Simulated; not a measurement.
**Run report: Co4O3, geometry relaxation (part 1 of 5)**

The run: geometry relaxation of Co4O3 (P1, 14 atoms in the cell). Method and program: DFT PBE, scalar-relativistic, plane waves, PAW.

The structure was built on a prototype by a generator; it need not be a known phase. The run did not end well. It belongs to a series of runs on one base structure; here: 2 of 8 O atoms taken out at random.

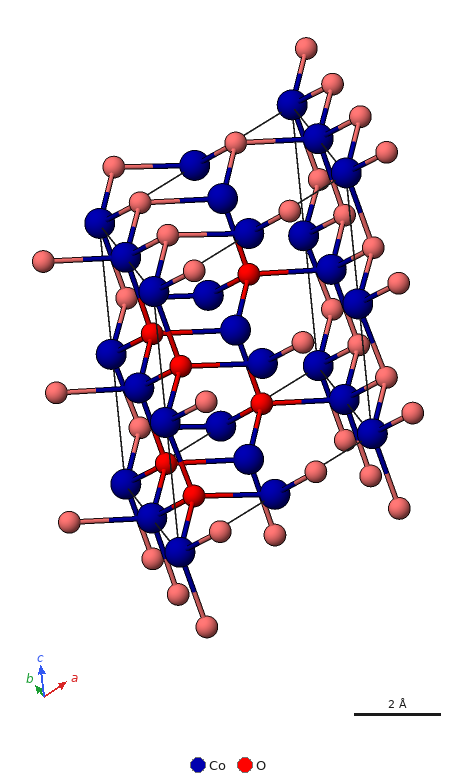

The starting structure (ball-and-stick view of the cell of the calculation, seen slightly off an axis; neighbours outside the cell are drawn fainter). An atom can appear more than once, as a periodic image. Near neighbours in the periodic cell (some may lie outside the picture): Co has 2 O at 1.93 to 1.97 Å; Co has 4 O at 1.86 to 1.99 Å; Co has 3 O at 1.88 to 1.99 Å; O has 4 Co at 1.86 to 1.99 Å.

Outcome:

- outcome: stopped at the time limit
- space group (tolerance 0.01 Å): P1 (1)
- final cell: a = 5.812 Å, b = 5.795 Å, c = 5.485 Å, α = 61.87°, β = 61.68°, γ = 63.55°
- hardware: 4 threads of Intel Xeon @ 2.50GHz (Skylake/Cascade Lake), 64 GiB of memory available, shared host
- wall time: 12 min (CPU time 46 min)
- peak memory: 2.2 GiB

The run was cut off by its time limit, so the output is incomplete. Notes on the run: some starting moments were not kept.

Input file:
```yaml
crystal:
  lattice:
    - [-3.2051979793, 1.8505219161, -5.0970982553]
    - [3.2051979793, 1.8505219161, -5.0970982553]
    - [0.0, -3.7010438323, -5.0970982553]
  atoms:
    - { symbol: Co, position: [0.4992154645, 0.0009555012, 0.5010349305], spin: -2.25 }
    - { symbol: Co, position: [0.9983646605, 0.5020393377, 0.5041377047], spin: -2.25 }
    - { symbol: Co, position: [0.4999400017, 0.4986530969, 0.0030585678], spin: -2.25 }
    - { symbol: Co, position: [0.0022407092, 0.9980402441, 0.0037232352], spin: -2.25 }
    - { symbol: Co, position: [0.9975547879, 0.4994407607, 0.0062327977], spin: 2.25 }
    - { symbol: Co, position: [0.4965008493, 0.0021746094, 0.0002147186], spin: 2.25 }
    - { symbol: Co, position: [0.9957612441, 0.0044887987, 0.5027405399], spin: 2.25 }
    - { symbol: Co, position: [0.5000120276, 0.5031973299, 0.4972840057], spin: 2.25 }
    - { symbol: O, position: [0.1231326904, 0.6228668688, 0.1259174975], spin: -0.15 }
    - { symbol: O, position: [0.1266722866, 0.1232986768, 0.6278958978], spin: -0.15 }
    - { symbol: O, position: [0.6203675653, 0.6226487339, 0.6255741414], spin: -0.15 }
    - { symbol: O, position: [0.1186452819, 0.6266569507, 0.624722806], spin: 0.15 }
    - { symbol: O, position: [0.6208182674, 0.624327976, 0.1285695683], spin: 0.15 }
    - { symbol: O, position: [0.1267585121, 0.1190027048, 0.1313865216], spin: 0.15 }
  symmetry: { detect: false }
basis:
  ecutwfc: 420
kpoints:
  mp_grid: { grid: [3, 3, 3], shift: [0.0, 0.0, 0.0] }
hamiltonian:
  xc: pbe
scf:
  occupations: { method: gaussian, width: 0.1 }
  lower_state_search: "off"
output:
  forces: true
  stress: true
  eigenvalues: true
  populations: true
magnetization:
  spin_polarized: true
relax:
  adjacent_minimum: "off"
  f_tol: 0.04
  max_steps: 50
  cell: { stress_tol: 0.3 }
```

Run as:
```bash
dft run input.yaml --threads 4 --pin off --max-ram 9216MiB --backend cpu --events-out ev --progress --plain --runs-dir out
```

Output:
```
Engine: dft, x86_64-unknown-linux-gnu
Pseudopotentials: kind: paw
Pseudopotential: Co, paw, valence charge 17, recommended cutoff 420 eV (normal), Co.paw
Pseudopotential: O, paw, valence charge 6, recommended cutoff 420 eV (normal), O.paw
Functional definition: PBE
  parameter kappa = 0.804
  parameter beta = 0.06672455060314922
  exchange = pbe_x(kappa = kappa, mu = beta*pi^2/3)
  correlation = pbe_c(beta = beta)
Crystal: 14 atoms, lattice volume = 181.394 Å³
Basis set: ecut = 420 eV, 3569 PW (Γ), exchange–correlation on 90×90×90 points (8 copies of the dense FFT grid, shifted against one another)
Bands: 115, of which v1, the nominal top of the filled ones, is band 86 counted from 1 (85 counted from 0)
Symmetry: 1 space group operations
k-points: 14 of 27 (time reversal used)
Non-local potential: Co, projectors of the file, l = 0: 3, l = 1: 2, l = 2: 3, l = 3: 1
Non-local potential: O, projectors of the file, l = 0: 2, l = 1: 2, l = 2: 1
PAW form: soft (Blöchl's): semilocal exchange-correlation on the pseudo side does not see the compensation charge
PAW one-centre angular grid: Co, 590 points (default); XC on 64 Gauss nodes
PAW one-centre angular grid: O, 110 points (default); XC on 64 Gauss nodes
Initial density: superposition of atomic densities (chi_scale 0.1, normalization cell, long waves kept (reshape's long-wave potential 0.26 eV rms))
Starting moments: Σ|m| = 18.9 μB on 14 of 14 sites
Initial wavefunctions: pseudopotential atomic-orbital guess
Functional: x = pbe(κ = 0.804, μ = 0.2195149727645171), c = pbe(β = 0.06672455060314922)
SCF iter   1: F=—  HF=-44429.211496 eV  |F-HF|=—  |Δ(HF+E_count)|=         —  Δρ=2.43e-1 (↑2.43e-1 ↓2.41e-1)  dr2=2.93e2  dr2_m=2.53e1  M=0.068 μB ∫|m|=7.866 μB  β_m=0.30  ethr=3.10e-3  ⟨swp⟩=5.2  Hψ=10432  notcnv=0  defer=52
preconditioner: auto → Kerker (q_TF=auto, 2.704 Å⁻¹)  [metal: Δε(μ)=0.004 eV  Ē_g=10.108 eV  σ=0.100 eV  W_gap=0.02  n_scr=58 (ndim 8)  ℏωp=28.7 eV  f_vac=0.000  D(μ)=12.33/eV (n_scr^D=136)]
spin=Collinear: Kerker preconditioning applied to the charge; magnetization (m = ρ↑ − ρ↓) channel mixes plain (no charge-response kernel on spin).
SCF iter   2: F=—  HF=-44414.657681 eV  |F-HF|=—  |Δ(HF+E_count)|=    1.46e1  Δρ=2.57e-1 (↑2.57e-1 ↓2.50e-1)  dr2=3.17e2  dr2_m=2.32e1  M=-0.214 μB ∫|m|=16.270 μB  β_m=0.30  ethr=3.10e-3  ⟨swp⟩=3.5  Hψ=7227  notcnv=0  defer=488
SCF iter   3: F=—  HF=-44413.926569 eV  |F-HF|=—  |Δ(HF+E_count)|=   7.31e-1  Δρ=2.46e-1 (↑2.46e-1 ↓2.43e-1)  dr2=3.80e2  dr2_m=1.56e1  M=0.263 μB ∫|m|=11.311 μB  β_m=0.30  ethr=3.10e-3  ⟨swp⟩=3.0  Hψ=6770  notcnv=0  defer=454
SCF iter   4: F=—  HF=-44404.467252 eV  |F-HF|=—  |Δ(HF+E_count)|=    9.46e0  Δρ=1.15e-1 (↑1.14e-1 ↓1.15e-1)  dr2=7.01e1  dr2_m=6.24e0  M=-0.195 μB ∫|m|=14.478 μB  β_m=0.30  ethr=3.10e-3  ⟨swp⟩=2.4  Hψ=6495  notcnv=0  defer=473
SCF iter   5: F=—  HF=-44403.061864 eV  |F-HF|=—  |Δ(HF+E_count)|=    1.41e0  Δρ=5.09e-2 (↑4.97e-2 ↓5.09e-2)  dr2=1.69e1  dr2_m=1.30e0  M=-0.035 μB ∫|m|=14.394 μB  β_m=0.30  ethr=3.10e-3  ⟨swp⟩=2.1  Hψ=3992  notcnv=0  defer=464
SCF iter   6: F=—  HF=-44408.895232 eV  |F-HF|=—  |Δ(HF+E_count)|=    5.83e0  Δρ=2.38e-1 (↑2.35e-1 ↓2.38e-1)  dr2=3.60e2  dr2_m=1.13e1  M=-0.428 μB ∫|m|=12.232 μB  β_m=0.30  ethr=3.10e-3  ⟨swp⟩=3.0  Hψ=4517  notcnv=0  defer=464
SCF iter   7: F=—  HF=-44403.013434 eV  |F-HF|=—  |Δ(HF+E_count)|=    5.88e0  Δρ=9.90e-2 (↑5.53e-2 ↓9.90e-2)  dr2=3.21e1  dr2_m=2.98e0  M=0.148 μB ∫|m|=14.727 μB  β_m=0.30  ethr=3.10e-3  ⟨swp⟩=2.0  Hψ=4666  notcnv=0  defer=466
SCF iter   8: F=—  HF=-44402.587830 eV  |F-HF|=—  |Δ(HF+E_count)|=   4.26e-1  Δρ=4.20e-2 (↑4.20e-2 ↓3.24e-2)  dr2=4.80e0  dr2_m=1.23e0  M=0.101 μB ∫|m|=15.152 μB  β_m=0.30  ethr=3.10e-3  ⟨swp⟩=2.0  Hψ=3019  notcnv=0  defer=466
Mixer restart at iter 8: flushing history
spin-set hold released at iteration 8 (site moments contracting): the magnetisation degrees of freedom join the quasi-Newton model from the next iteration; the mixer history was flushed
SCF iter   9: F=—  HF=-44403.716651 eV  |F-HF|=—  |Δ(HF+E_count)|=    1.13e0  Δρ=1.22e-1 (↑1.22e-1 ↓7.01e-2)  dr2=4.49e1  dr2_m=5.50e0  M=-1.032 μB ∫|m|=16.105 μB  β_m=0.12  ethr=2.79e-3  ⟨swp⟩=2.0  Hψ=4396  notcnv=0  defer=465  recentre
SCF iter  10: F=—  HF=-44402.601454 eV  |F-HF|=—  |Δ(HF+E_count)|=    1.12e0  Δρ=3.36e-2 (↑3.36e-2 ↓3.31e-2)  dr2=3.14e0  dr2_m=1.14e0  M=0.311 μB ∫|m|=15.423 μB  β_m=0.08  ethr=2.79e-3  ⟨swp⟩=2.0  Hψ=3759  notcnv=0  defer=465
SCF iter  11: F=—  HF=-44402.645346 eV  |F-HF|=—  |Δ(HF+E_count)|=   4.39e-2  Δρ=4.08e-2 (↑4.08e-2 ↓2.18e-2)  dr2=2.89e0  dr2_m=1.11e0  M=-0.423 μB ∫|m|=15.726 μB  β_m=0.02  ethr=1.83e-3  ⟨swp⟩=1.9  Hψ=3650  notcnv=0  defer=465
SCF iter  12: F=—  HF=-44402.672622 eV  |F-HF|=—  |Δ(HF+E_count)|=   2.73e-2  Δρ=2.19e-2 (↑2.17e-2 ↓2.19e-2)  dr2=3.15e-1  dr2_m=7.16e-1  M=-0.020 μB ∫|m|=15.902 μB  β_m=0.03  ethr=1.68e-3  ⟨swp⟩=2.0  Hψ=2990  notcnv=0  defer=465
SCF iter  13: F=—  HF=-44402.762052 eV  |F-HF|=—  |Δ(HF+E_count)|=   8.94e-2  Δρ=2.05e-2 (↑2.05e-2 ↓1.85e-2)  dr2=2.12e-1  dr2_m=5.77e-1  M=-0.115 μB ∫|m|=16.193 μB  β_m=0.08  ethr=1.83e-4  ⟨swp⟩=1.3  Hψ=2908  notcnv=0  defer=464
SCF iter  14: F=—  HF=-44402.964741 eV  |F-HF|=—  |Δ(HF+E_count)|=   2.03e-1  Δρ=1.35e-2 (↑1.35e-2 ↓1.21e-2)  dr2=1.74e-1  dr2_m=2.28e-1  M=-0.075 μB ∫|m|=16.788 μB  β_m=0.19  ethr=1.23e-4  ⟨swp⟩=2.0  Hψ=3946  notcnv=0  defer=464
SCF iter  15: F=—  HF=-44403.095820 eV  |F-HF|=—  |Δ(HF+E_count)|=   1.31e-1  Δρ=8.17e-3 (↑8.17e-3 ↓6.32e-3)  dr2=1.77e-1  dr2_m=3.09e-2  M=0.017 μB ∫|m|=17.343 μB  β_m=0.31  ethr=1.01e-4  ⟨swp⟩=2.2  Hψ=4985  notcnv=0  defer=470
SCF iter  16: F=—  HF=-44403.117771 eV  |F-HF|=—  |Δ(HF+E_count)|=   2.20e-2  Δρ=7.78e-3 (↑7.78e-3 ↓5.96e-3)  dr2=1.93e-1  dr2_m=2.78e-2  M=0.012 μB ∫|m|=17.438 μB  β_m=0.35  ethr=1.01e-4  ⟨swp⟩=2.0  Hψ=3180  notcnv=0  defer=471
SCF iter  17: F=—  HF=-44403.127207 eV  |F-HF|=—  |Δ(HF+E_count)|=   9.44e-3  Δρ=5.66e-3 (↑5.66e-3 ↓4.70e-3)  dr2=1.06e-1  dr2_m=1.68e-2  M=0.014 μB ∫|m|=17.510 μB  β_m=0.40  ethr=1.01e-4  ⟨swp⟩=2.0  Hψ=2958  notcnv=0  defer=471
SCF iter  18: F=—  HF=-44403.138258 eV  |F-HF|=—  |Δ(HF+E_count)|=   1.11e-2  Δρ=4.06e-3 (↑3.17e-3 ↓4.06e-3)  dr2=4.53e-2  dr2_m=9.22e-3  M=0.016 μB ∫|m|=17.651 μB  β_m=0.48  ethr=6.19e-5  ⟨swp⟩=1.1  Hψ=2757  notcnv=0  defer=471
SCF iter  19: F=—  HF=-44403.139981 eV  |F-HF|=—  |Δ(HF+E_count)|=   1.72e-3  Δρ=2.54e-3 (↑2.46e-3 ↓2.54e-3)  dr2=1.99e-2  dr2_m=4.51e-3  M=-0.006 μB ∫|m|=17.667 μB  β_m=0.61  ethr=2.64e-5  ⟨swp⟩=1.0  Hψ=2776  notcnv=0  defer=471
SCF iter  20: F=—  HF=-44403.146411 eV  |F-HF|=—  |Δ(HF+E_count)|=   6.43e-3  Δρ=5.81e-3 (↑3.86e-3 ↓5.81e-3)  dr2=1.13e-1  dr2_m=1.30e-2  M=-0.052 μB ∫|m|=17.686 μB  β_m=0.55  ethr=1.16e-5  ⟨swp⟩=2.0  Hψ=3570  notcnv=0  defer=471  recentre
SCF iter  21: F=—  HF=-44403.143775 eV  |F-HF|=—  |Δ(HF+E_count)|=   2.64e-3  Δρ=3.40e-3 (↑3.40e-3 ↓2.46e-3)  dr2=3.70e-2  dr2_m=5.17e-3  M=0.065 μB ∫|m|=17.685 μB  β_m=0.44  ethr=1.16e-5  ⟨swp⟩=2.0  Hψ=3523  notcnv=0  defer=471
SCF iter  22: F=—  HF=-44403.148622 eV  |F-HF|=—  |Δ(HF+E_count)|=   4.85e-3  Δρ=5.47e-3 (↑4.29e-3 ↓5.47e-3)  dr2=1.08e-1  dr2_m=1.28e-2  M=-0.104 μB ∫|m|=17.683 μB  β_m=0.33  ethr=1.16e-5  ⟨swp⟩=2.0  Hψ=3874  notcnv=0  defer=473  recentre
SCF iter  23: F=—  HF=-44403.145578 eV  |F-HF|=—  |Δ(HF+E_count)|=   3.04e-3  Δρ=2.57e-3 (↑2.16e-3 ↓2.57e-3)  dr2=2.52e-2  dr2_m=3.21e-3  M=0.044 μB ∫|m|=17.703 μB  β_m=0.25  ethr=1.16e-5  ⟨swp⟩=2.0  Hψ=3844  notcnv=0  defer=477
SCF iter  24: F=—  HF=-44403.146013 eV  |F-HF|=—  |Δ(HF+E_count)|=   4.35e-4  Δρ=7.58e-4 (↑7.58e-4 ↓6.94e-4)  dr2=1.84e-3  dr2_m=3.59e-4  M=0.003 μB ∫|m|=17.703 μB  β_m=0.28  ethr=1.16e-5  ⟨swp⟩=1.1  Hψ=2740  notcnv=0  defer=477
SCF iter  25: F=—  HF=-44403.146583 eV  |F-HF|=—  |Δ(HF+E_count)|=   5.69e-4  Δρ=1.30e-3 (↑1.30e-3 ↓8.02e-4)  dr2=3.28e-3  dr2_m=8.44e-4  M=-0.003 μB ∫|m|=17.697 μB  β_m=0.28  ethr=1.07e-6  ⟨swp⟩=2.0  Hψ=3566  notcnv=0  defer=477
SCF iter  26: F=—  HF=-44403.146763 eV  |F-HF|=—  |Δ(HF+E_count)|=   1.80e-4  Δρ=1.05e-3 (↑9.39e-4 ↓1.05e-3)  dr2=3.01e-3  dr2_m=7.81e-4  M=-0.003 μB ∫|m|=17.691 μB  β_m=0.51  ethr=1.07e-6  ⟨swp⟩=1.1  Hψ=2741  notcnv=0  defer=477
SCF iter  27: F=—  HF=-44403.147566 eV  |F-HF|=—  |Δ(HF+E_count)|=   8.03e-4  Δρ=2.03e-3 (↑1.94e-3 ↓2.03e-3)  dr2=1.71e-2  dr2_m=2.08e-3  M=-0.008 μB ∫|m|=17.689 μB  β_m=0.30  ethr=1.07e-6  ⟨swp⟩=2.0  Hψ=3605  notcnv=0  defer=477  recentre
SCF iter  28: F=—  HF=-44403.147236 eV  |F-HF|=—  |Δ(HF+E_count)|=   3.31e-4  Δρ=1.20e-3 (↑1.14e-3 ↓1.20e-3)  dr2=6.44e-3  dr2_m=6.21e-4  M=-0.012 μB ∫|m|=17.690 μB  β_m=0.26  ethr=1.07e-6  ⟨swp⟩=2.0  Hψ=3610  notcnv=0  defer=477
SCF iter  29: F=—  HF=-44403.147297 eV  |F-HF|=—  |Δ(HF+E_count)|=   6.12e-5  Δρ=8.41e-4 (↑6.98e-4 ↓8.41e-4)  dr2=2.11e-3  dr2_m=5.39e-4  M=-0.003 μB ∫|m|=17.684 μB  β_m=0.21  ethr=1.07e-6  ⟨swp⟩=2.0  Hψ=3173  notcnv=0  defer=477
SCF iter  30: F=—  HF=-44403.147362 eV  |F-HF|=—  |Δ(HF+E_count)|=   6.56e-5  Δρ=4.20e-4 (↑2.21e-4 ↓4.20e-4)  dr2=3.54e-4  dr2_m=8.08e-5  M=-0.007 μB ∫|m|=17.687 μB  β_m=0.26  ethr=1.07e-6  ⟨swp⟩=1.0  Hψ=2740  notcnv=0  defer=477
SCF iter  31: F=—  HF=-44403.147420 eV  |F-HF|=—  |Δ(HF+E_count)|=   5.74e-5  Δρ=3.26e-4 (↑3.26e-4 ↓2.18e-4)  dr2=2.54e-4  dr2_m=5.22e-5  M=-0.002 μB ∫|m|=17.687 μB  β_m=0.29  ethr=2.06e-7  ⟨swp⟩=2.0  Hψ=3296  notcnv=0  defer=477
SCF iter  32: F=—  HF=-44403.147482 eV  |F-HF|=—  |Δ(HF+E_count)|=   6.20e-5  Δρ=3.60e-4 (↑3.60e-4 ↓2.74e-4)  dr2=4.06e-4  dr2_m=4.84e-5  M=-0.012 μB ∫|m|=17.689 μB  β_m=0.29  ethr=1.48e-7  ⟨swp⟩=2.0  Hψ=3453  notcnv=0  defer=477
SCF iter  33: F=—  HF=-44403.147495 eV  |F-HF|=—  |Δ(HF+E_count)|=   1.29e-5  Δρ=2.04e-4 (↑1.62e-4 ↓2.04e-4)  dr2=9.79e-5  dr2_m=1.96e-5  M=-0.007 μB ∫|m|=17.687 μB  β_m=0.26  ethr=1.48e-7  ⟨swp⟩=1.0  Hψ=2736  notcnv=0  defer=477
SCF iter  34: F=—  HF=-44403.147801 eV  |F-HF|=—  |Δ(HF+E_count)|=   3.06e-4  Δρ=1.75e-4 (↑1.75e-4 ↓1.47e-4)  dr2=8.39e-5  dr2_m=1.22e-5  M=-0.007 μB ∫|m|=17.688 μB  β_m=0.50  ethr=5.69e-8  ⟨swp⟩=2.0  Hψ=3619  notcnv=0  defer=477
SCF iter  35: F=—  HF=-44403.147874 eV  |F-HF|=—  |Δ(HF+E_count)|=   7.32e-5  Δρ=5.97e-4 (↑5.97e-4 ↓5.62e-4)  dr2=1.36e-3  dr2_m=2.18e-4  M=-0.008 μB ∫|m|=17.683 μB  β_m=0.24  ethr=4.88e-8  ⟨swp⟩=2.0  Hψ=5072  notcnv=0  defer=477  recentre
SCF iter  36: F=—  HF=-44403.147842 eV  |F-HF|=—  |Δ(HF+E_count)|=   3.18e-5  Δρ=2.10e-4 (↑2.10e-4 ↓1.73e-4)  dr2=1.49e-4  dr2_m=1.88e-5  M=-0.005 μB ∫|m|=17.685 μB  β_m=0.32  ethr=4.88e-8  ⟨swp⟩=2.0  Hψ=5086  notcnv=0  defer=477
SCF iter  37: F=—  HF=-44403.147866 eV  |F-HF|=—  |Δ(HF+E_count)|=   2.43e-5  Δρ=1.15e-4 (↑1.15e-4 ↓5.95e-5)  dr2=2.70e-5  dr2_m=7.47e-6  M=-0.008 μB ∫|m|=17.681 μB  β_m=0.62  ethr=4.88e-8  ⟨swp⟩=2.0  Hψ=5010  notcnv=0  defer=477
SCF iter  38: F=—  HF=-44403.147871 eV  |F-HF|=—  |Δ(HF+E_count)|=   5.03e-6  Δρ=1.37e-4 (↑1.37e-4 ↓1.06e-4)  dr2=6.71e-5  dr2_m=8.50e-6  M=-0.007 μB ∫|m|=17.680 μB  β_m=0.81  ethr=1.57e-8  ⟨swp⟩=1.2  Hψ=2749  notcnv=0  defer=477
SCF iter  39: F=—  HF=-44403.147880 eV  |F-HF|=—  |Δ(HF+E_count)|=   8.80e-6  Δρ=2.89e-4 (↑1.13e-4 ↓2.89e-4)  dr2=2.31e-4  dr2_m=2.30e-5  M=-0.009 μB ∫|m|=17.680 μB  β_m=0.53  ethr=1.57e-8  ⟨swp⟩=2.0  Hψ=4732  notcnv=0  defer=477  recentre
SCF iter  40: F=—  HF=-44403.147875 eV  |F-HF|=—  |Δ(HF+E_count)|=   5.55e-6  Δρ=1.71e-4 (↑1.71e-4 ↓6.43e-5)  dr2=7.64e-5  dr2_m=8.59e-6  M=-0.009 μB ∫|m|=17.680 μB  β_m=0.36  ethr=1.57e-8  ⟨swp⟩=2.0  Hψ=3579  notcnv=0  defer=477
SCF iter  41: F=—  HF=-44403.147874 eV  |F-HF|=—  |Δ(HF+E_count)|=   6.66e-7  Δρ=1.18e-4 (↑1.18e-4 ↓4.31e-5)  dr2=3.57e-5  dr2_m=4.13e-6  M=-0.008 μB ∫|m|=17.680 μB  β_m=0.50  ethr=1.57e-8  ⟨swp⟩=1.0  Hψ=2736  notcnv=0  defer=477
SCF iter  42: F=—  HF=-44403.147874 eV  |F-HF|=—  |Δ(HF+E_count)|=   1.46e-7  Δρ=7.35e-5 (↑4.21e-5 ↓7.35e-5)  dr2=1.72e-5  dr2_m=1.45e-6  M=-0.008 μB ∫|m|=17.679 μB  β_m=0.35  ethr=1.57e-8  ⟨swp⟩=1.0  Hψ=2736  notcnv=0  defer=477
SCF iter  43: F=—  HF=-44403.147874 eV  |F-HF|=—  |Δ(HF+E_count)|=   5.29e-7  Δρ=2.30e-5 (↑2.30e-5 ↓1.92e-5)  dr2=1.53e-6  dr2_m=2.87e-7  M=-0.008 μB ∫|m|=17.679 μB  β_m=0.44  ethr=1.00e-8  ⟨swp⟩=1.0  Hψ=2736  notcnv=0  defer=477
SCF iter  44: F=—  HF=-44403.147875 eV  |F-HF|=—  |Δ(HF+E_count)|=   9.73e-7  Δρ=5.33e-5 (↑5.08e-5 ↓5.33e-5)  dr2=1.26e-5  dr2_m=1.17e-6  M=-0.007 μB ∫|m|=17.679 μB  β_m=0.44  ethr=8.88e-10  ⟨swp⟩=2.0  Hψ=3590  notcnv=0  defer=477
SCF iter  45: F=—  HF=-44403.147874 eV  |F-HF|=—  |Δ(HF+E_count)|=   2.16e-7  Δρ=3.11e-5 (↑3.11e-5 ↓2.97e-5)  dr2=4.15e-6  dr2_m=4.09e-7  M=-0.008 μB ∫|m|=17.679 μB  β_m=0.34  ethr=8.88e-10  ⟨swp⟩=2.0  Hψ=3646  notcnv=0  defer=477
SCF iter  46: F=—  HF=-44403.147874 eV  |F-HF|=—  |Δ(HF+E_count)|=   2.65e-8  Δρ=2.65e-5 (↑2.04e-5 ↓2.65e-5)  dr2=2.46e-6  dr2_m=2.75e-7  M=-0.008 μB ∫|m|=17.679 μB  β_m=0.26  ethr=8.88e-10  ⟨swp⟩=2.0  Hψ=3453  notcnv=0  defer=477
SCF iter  47: F=—  HF=-44403.147875 eV  |F-HF|=—  |Δ(HF+E_count)|=   2.70e-8  Δρ=1.31e-5 (↑1.31e-5 ↓1.01e-5)  dr2=5.54e-7  dr2_m=7.36e-8  M=-0.008 μB ∫|m|=17.679 μB  β_m=0.24  ethr=8.88e-10  ⟨swp⟩=1.2  Hψ=2748  notcnv=0  defer=477
SCF iter  48: F=—  HF=-44403.147875 eV  |F-HF|=—  |Δ(HF+E_count)|=   3.37e-8  Δρ=9.95e-6 (↑9.95e-6 ↓7.85e-6)  dr2=1.92e-7  dr2_m=7.70e-8  M=-0.008 μB ∫|m|=17.679 μB  β_m=0.37  ethr=3.22e-10  ⟨swp⟩=1.5  Hψ=2819  notcnv=0  defer=477
SCF iter  49: F=—  HF=-44403.147875 eV  |F-HF|=—  |Δ(HF+E_count)|=   5.01e-8  Δρ=1.13e-5 (↑1.13e-5 ↓9.44e-6)  dr2=4.57e-7  dr2_m=5.68e-8  M=-0.008 μB ∫|m|=17.679 μB  β_m=0.32  ethr=1.11e-10  ⟨swp⟩=1.9  Hψ=3010  notcnv=0  defer=477
SCF iter  50: F=—  HF=-44403.147875 eV  |F-HF|=—  |Δ(HF+E_count)|=   1.60e-8  Δρ=9.69e-6 (↑9.69e-6 ↓4.53e-6)  dr2=2.55e-7  dr2_m=2.62e-8  M=-0.008 μB ∫|m|=17.679 μB  β_m=0.23  ethr=1.11e-10  ⟨swp⟩=2.0  Hψ=3379  notcnv=0  defer=477
```
